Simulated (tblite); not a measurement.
**Geometry relaxation of SiHCl$_{3}$ (charge −1) (part 1 of 2)**

System: SiHCl$_{3}$, charge −1, multiplicity 2.
Method: GFN2-xTB, R-SCC, ddPCM solvent (tblite 0.8.0).

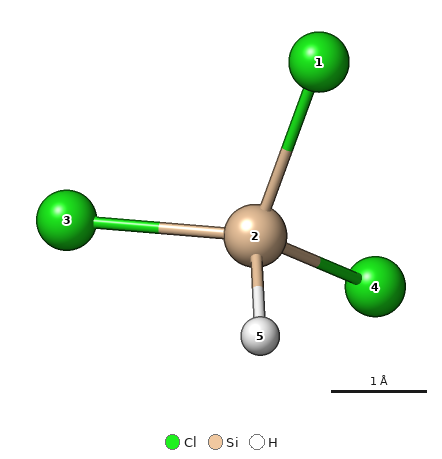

Fig. 1: The structure as given in the input (ball-and-stick view, seen at a tilt; atoms are numbered from 1 in the order of the input).

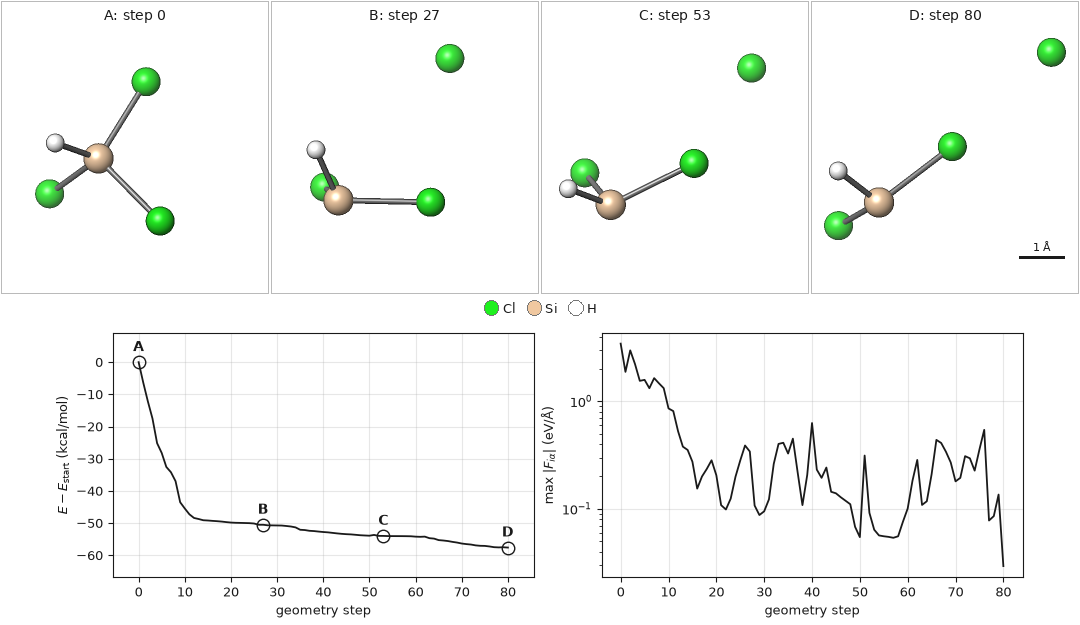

Fig. 2: Frames of the relaxation (ball-and-stick view, seen at a tilt) above the curves, on which the letters mark them (steps are counted from 0).

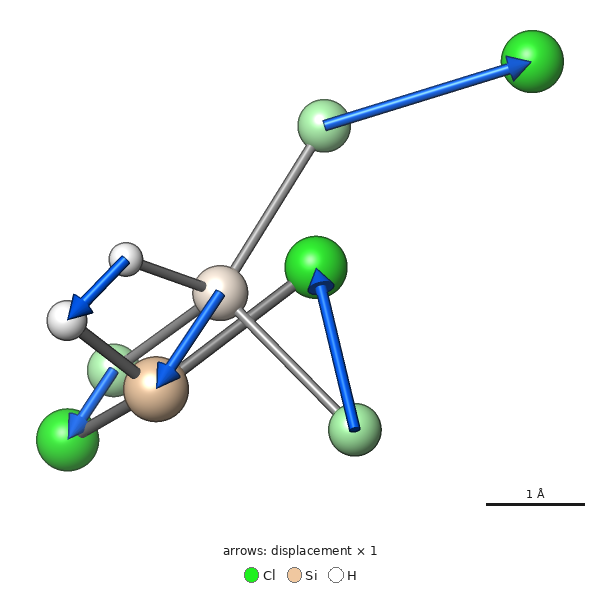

Fig. 3: Start (faint) and end (solid) with the displacements as blue arrows, at true length (ball-and-stick view, seen at a tilt). The two geometries are laid on each other by the best rigid fit. After 80 geometry steps the energy has fallen by 57.6 kcal/mol. The largest force component goes from 3.4 to 0.029 eV/Å. Cl1 moves most after the best rigid fit: 2.23 Å. Largest moves by element: Cl 2.23 Å, Si 1.23 Å, H 0.88 Å. Among the contacts that change: Cl1–Si2 2.102 → 5.158 Å, Si2–Cl3 2.089 → 1.978 Å, Si2–H5 1.474 → 1.449 Å, Si2–Cl4 2.099 → 2.104 Å. Bonds break: Cl1–Si2 (2.10 → 5.16 Å). Among the angles that change: Cl3–Si2–H5 107.4° → 111.0°, Cl3–Si2–Cl4 111.4° → 108.9°. (Atoms are counted from 1 in the order of the input.)

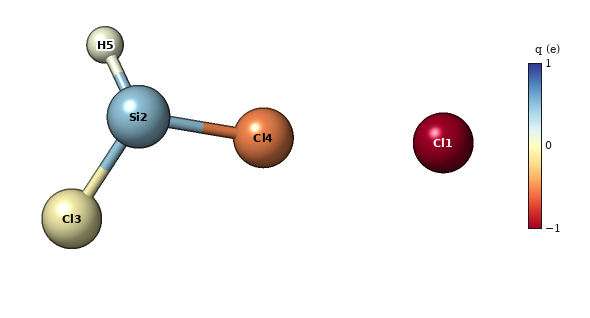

Fig. 4: Mulliken charges, as the colour of each atom (ball-and-stick view, seen at a tilt; atoms are numbered from 1 in the order of the input). By element: Cl −1.00 to −0.05, Si +0.48 and H +0.09 e.

These pictures come from the run below.

## Input (xtb_job.py)
```python
import json
import numpy as np
from ase import Atoms
from rdkit import Chem
from rdkit.Chem import AllChem
from tblite.ase import TBLite
from ase.units import Hartree
from ase.units import Debye
from ase.optimize import BFGS

mol = Chem.AddHs(Chem.MolFromSmiles('Cl[SiH](Cl)Cl'))
AllChem.EmbedMolecule(mol, randomSeed=4598)
atoms = Atoms([a.GetSymbol() for a in mol.GetAtoms()], positions=mol.GetConformer().GetPositions())
start = atoms.get_positions()

atoms.calc = TBLite(
    method="GFN2-xTB",
    charge=-1,
    multiplicity=2,
    solvation=("ddX", 24.5, "pcm"),
    verbosity=0,
)
opt = BFGS(atoms, trajectory="opt.traj", logfile="-")
done = opt.run(fmax=0.05, steps=200)
print("converged:", done, "after", opt.nsteps, "steps")
print(f"Potential energy: {atoms.get_potential_energy() / Hartree:.6f} Eh")
print(f"Dipole: {np.linalg.norm(atoms.get_dipole_moment()) / Debye:.4f} D")
for a, q in zip(atoms, atoms.get_charges()):
    print(f"{a.symbol}{a.index + 1} {q:+.4f}")
print("Final positions (angstrom):")
for a in atoms:
    print(f"{a.symbol:<2} {a.x:12.6f} {a.y:12.6f} {a.z:12.6f}")
print(f"largest displacement {np.linalg.norm(atoms.positions - start, axis=1).max():.4f} angstrom")
json.dump(dict(energy=atoms.get_potential_energy(), forces=atoms.get_forces().tolist(), dipole=atoms.get_dipole_moment().tolist(), charges=atoms.get_charges().tolist(),
               symbols=atoms.get_chemical_symbols(), start=start.tolist(), final=atoms.positions.tolist(), success=bool(done)), open("results.json", "w"))
```

Launched with:
```bash
python xtb_job.py
```

## The program's output
```
Step     Time          Energy          fmax
BFGS:    0 17:27:16     -441.208022        4.172862
BFGS:    1 17:27:17     -441.483246        2.571758
BFGS:    2 17:27:17     -441.736265        2.975676
BFGS:    3 17:27:17     -441.967466        2.229378
BFGS:    4 17:27:17     -442.299323        1.605741
BFGS:    5 17:27:17     -442.431170        1.737683
BFGS:    6 17:27:18     -442.619401        1.393549
BFGS:    7 17:27:18     -442.690656        1.718894
BFGS:    8 17:27:18     -442.811230        1.498769
BFGS:    9 17:27:18     -443.095052        1.517633
BFGS:   10 17:27:18     -443.179006        0.862573
BFGS:   11 17:27:19     -443.257707        0.841847
BFGS:   12 17:27:19     -443.306643        0.596129
BFGS:   13 17:27:19     -443.320852        0.437304
BFGS:   14 17:27:19     -443.337334        0.412373
BFGS:   15 17:27:19     -443.340858        0.295376
BFGS:   16 17:27:20     -443.345818        0.208523
BFGS:   17 17:27:20     -443.350045        0.260340
BFGS:   18 17:27:20     -443.355433        0.331923
BFGS:   19 17:27:20     -443.362522        0.325953
BFGS:   20 17:27:20     -443.368633        0.253362
BFGS:   21 17:27:20     -443.371654        0.137516
BFGS:   22 17:27:20     -443.373057        0.127837
BFGS:   23 17:27:21     -443.374730        0.136412
BFGS:   24 17:27:21     -443.376540        0.207496
BFGS:   25 17:27:21     -443.381271        0.288196
BFGS:   26 17:27:21     -443.398371        0.400938
BFGS:   27 17:27:21     -443.398272        0.366477
BFGS:   28 17:27:21     -443.405820        0.118759
BFGS:   29 17:27:22     -443.406634        0.096991
BFGS:   30 17:27:22     -443.407737        0.098413
BFGS:   31 17:27:22     -443.408797        0.126001
BFGS:   32 17:27:22     -443.414791        0.286220
BFGS:   33 17:27:22     -443.421778        0.443565
BFGS:   34 17:27:22     -443.433744        0.445945
BFGS:   35 17:27:22     -443.465670        0.398277
BFGS:   36 17:27:23     -443.469485        0.512375
BFGS:   37 17:27:23     -443.479510        0.245796
BFGS:   38 17:27:23     -443.483331        0.139336
BFGS:   39 17:27:23     -443.490062        0.247594
BFGS:   40 17:27:24     -443.495977        0.670293
BFGS:   41 17:27:24     -443.500506        0.263720
BFGS:   42 17:27:24     -443.507605        0.236047
BFGS:   43 17:27:24     -443.514614        0.324048
BFGS:   44 17:27:24     -443.520610        0.188770
BFGS:   45 17:27:24     -443.525114        0.194260
BFGS:   46 17:27:24     -443.528028        0.198070
BFGS:   47 17:27:25     -443.533527        0.174985
BFGS:   48 17:27:25     -443.539322        0.121340
BFGS:   49 17:27:25     -443.542621        0.073818
BFGS:   50 17:27:25     -443.545614        0.073274
BFGS:   51 17:27:25     -443.535150        0.320870
BFGS:   52 17:27:25     -443.547966        0.132486
BFGS:   53 17:27:26     -443.548363        0.073833
BFGS:   54 17:27:26     -443.550586        0.089899
BFGS:   55 17:27:26     -443.550951        0.076298
BFGS:   56 17:27:26     -443.551248        0.061975
BFGS:   57 17:27:26     -443.551494        0.060694
BFGS:   58 17:27:26     -443.552150        0.079327
BFGS:   59 17:27:26     -443.553388        0.099692
BFGS:   60 17:27:27     -443.558325        0.126480
BFGS:   61 17:27:27     -443.560649        0.223828
BFGS:   62 17:27:27     -443.558070        0.323791
BFGS:   63 17:27:27     -443.579168        0.152946
BFGS:   64 17:27:27     -443.584757        0.146430
BFGS:   65 17:27:27     -443.605006        0.265997
BFGS:   66 17:27:27     -443.610283        0.520967
BFGS:   67 17:27:28     -443.617662        0.467286
BFGS:   68 17:27:28     -443.628835        0.410789
BFGS:   69 17:27:28     -443.638135        0.379553
BFGS:   70 17:27:28     -443.650989        0.261707
BFGS:   71 17:27:28     -443.658781        0.206345
BFGS:   72 17:27:29     -443.664719        0.373596
BFGS:   73 17:27:29     -443.675844        0.334776
BFGS:   74 17:27:29     -443.681568        0.256649
BFGS:   75 17:27:29     -443.682982        0.428425
BFGS:   76 17:27:29     -443.690459        0.711015
BFGS:   77 17:27:29     -443.700288        0.081402
BFGS:   78 17:27:30     -443.703290        0.087072
BFGS:   79 17:27:30     -443.701372        0.172584
BFGS:   80 17:27:30     -443.705348        0.035122
converged: True after 80 steps
Potential energy: -16.305871 Eh
Dipole: 15.5719 D
Cl1 -0.9989
Si2 +0.4760
Cl3 -0.0530
Cl4 -0.5094
H5 +0.0853
Final positions (angstrom):
Cl    -0.290574     3.450481    -1.883438
Si     0.501343    -1.074169     0.462543
Cl    -1.015099    -2.318680     0.212888
Cl     0.137487     0.673363    -0.652208
H      0.666833    -0.730988     1.860214
largest displacement 2.2029 angstrom
```

## Trajectory as extended XYZ (Å, eV, eV/Å), 39 of the 81 frames kept, from step=0 to step=80
```
5
Properties=species:S:1:pos:R:3:forces:R:3 step=0 energy=-441.20802
Cl   -0.8121    1.8367   -0.4775    0.0447   1.2499  -1.1687
Si   -0.0040   -0.0115    0.1127   -0.6813  -2.2664   3.4368
Cl   -1.1509   -1.5816   -0.6501   -0.2383   0.1793  -0.3883
Cl    1.9797   -0.1110   -0.5667    0.8904   0.7911  -0.9405
H    -0.0127   -0.1326    1.5816   -0.0155   0.0462  -0.9394
5
Properties=species:S:1:pos:R:3:forces:R:3 step=2 energy=-441.73627
Cl   -0.8084    1.8963   -0.5357    0.0230   0.6739  -0.7081
Si   -0.0271   -0.1229    0.2420    0.4235  -1.4601  -1.7446
Cl   -1.1606   -1.5703   -0.6698   -0.0659   0.2632  -0.2687
Cl    2.0107   -0.0710   -0.6108   -0.3807   0.4676  -0.2538
H    -0.0145   -0.1321    1.5742    0.0001   0.0555   2.9752
5
Properties=species:S:1:pos:R:3:forces:R:3 step=4 energy=-442.29932
Cl   -0.8042    2.0299   -0.6653    0.0223   0.0851  -0.1456
Si   -0.0170   -0.3839    0.3434    1.5494  -0.4042   0.1198
Cl   -1.1824   -1.5400   -0.7193   -0.3614  -0.0478  -0.5243
Cl    2.0195    0.0143   -0.6847   -1.1715  -0.0016   0.3938
H    -0.0160   -0.1203    1.7258   -0.0388   0.3685   0.1563
5
Properties=species:S:1:pos:R:3:forces:R:3 step=6 energy=-442.61940
Cl   -0.7968    2.1590   -0.7954    0.0661  -0.1149   0.0214
Si    0.0722   -0.6589    0.4692    1.1592  -0.4485   0.6301
Cl   -1.2219   -1.5075   -0.7926    0.1378   0.6173   0.1391
Cl    1.9694    0.0970   -0.7364   -1.2048  -0.1502   0.5327
H    -0.0229   -0.0897    1.8552   -0.1583   0.0962  -1.3233
5
Properties=species:S:1:pos:R:3:forces:R:3 step=8 energy=-442.81123
Cl   -0.7925    2.2080   -0.8482   -0.0628   0.0676   0.0102
Si    0.1507   -0.7753    0.5189    0.6640  -0.0852   0.2848
Cl   -1.2286   -1.4737   -0.8139    0.4871   0.6344   0.5215
Cl    1.8986    0.1214   -0.7329   -1.0850  -0.3244   0.6535
H    -0.0282   -0.0804    1.8761   -0.0034  -0.2925  -1.4700
5
Properties=species:S:1:pos:R:3:forces:R:3 step=11 energy=-443.25771
Cl   -0.7952    2.2217   -0.8656   -0.0821   0.0815  -0.0591
Si    0.2977   -0.8218    0.5211    0.0467  -0.1386   0.2720
Cl   -1.1905   -1.3994   -0.7811    0.2393   0.3226   0.3624
Cl    1.7211    0.0977   -0.6513   -0.2342  -0.0404   0.2354
H    -0.0330   -0.0983    1.7770    0.0303  -0.2250  -0.8107
5
Properties=species:S:1:pos:R:3:forces:R:3 step=13 energy=-443.32085
Cl   -0.7999    2.2558   -0.8999   -0.0855   0.1059  -0.0550
Si    0.3546   -0.8972    0.5549   -0.3108  -0.0835   0.1082
Cl   -1.1702   -1.3527   -0.7613    0.1249   0.0659   0.3307
Cl    1.6496    0.1082   -0.6279    0.2510   0.1291  -0.0049
H    -0.0341   -0.1141    1.7342    0.0205  -0.2173  -0.3789
5
Properties=species:S:1:pos:R:3:forces:R:3 step=15 energy=-443.34086
Cl   -0.8078    2.2752   -0.9145   -0.0698   0.1183  -0.0546
Si    0.3486   -0.9285    0.5666    0.0959  -0.0536  -0.2742
Cl   -1.1580   -1.3373   -0.7349   -0.0660  -0.0613   0.1459
Cl    1.6515    0.1205   -0.6235    0.1059  -0.0030   0.1322
H    -0.0342   -0.1298    1.7061   -0.0660  -0.0003   0.0507
5
Properties=species:S:1:pos:R:3:forces:R:3 step=17 energy=-443.35005
Cl   -0.8176    2.2946   -0.9256   -0.0304   0.1074  -0.0506
Si    0.3541   -0.9485    0.5532    0.1706   0.1786   0.0824
Cl   -1.1619   -1.3375   -0.7117   -0.2000  -0.0977  -0.0297
Cl    1.6663    0.1273   -0.6116    0.0325  -0.0361   0.1121
H    -0.0408   -0.1359    1.6957    0.0273  -0.1522  -0.1142
5
Properties=species:S:1:pos:R:3:forces:R:3 step=19 energy=-443.36252
Cl   -0.8357    2.3307   -0.9439   -0.0143   0.1357  -0.0763
Si    0.3803   -0.9620    0.5321    0.0251   0.1598   0.2830
Cl   -1.1849   -1.3455   -0.6766   -0.1578  -0.0918  -0.1045
Cl    1.6909    0.1336   -0.5817    0.0691  -0.0190  -0.0032
H    -0.0506   -0.1568    1.6701    0.0779  -0.1846  -0.0990
5
Properties=species:S:1:pos:R:3:forces:R:3 step=21 energy=-443.37165
Cl   -0.8501    2.3651   -0.9620   -0.0049   0.1083  -0.0846
Si    0.3952   -0.9675    0.5238   -0.0377   0.0605   0.1011
Cl   -1.2095   -1.3577   -0.6541   -0.0011  -0.0449  -0.0472
Cl    1.7196    0.1395   -0.5622   -0.0103  -0.0339  -0.0170
H    -0.0552   -0.1794    1.6545    0.0539  -0.0901   0.0477
```

The tblite run behind this (5 atoms in its input) took 15 s of wall time on one thread of Intel Xeon Platinum 8488C (Sapphire Rapids). The host was shared with other jobs, which can slow a run.
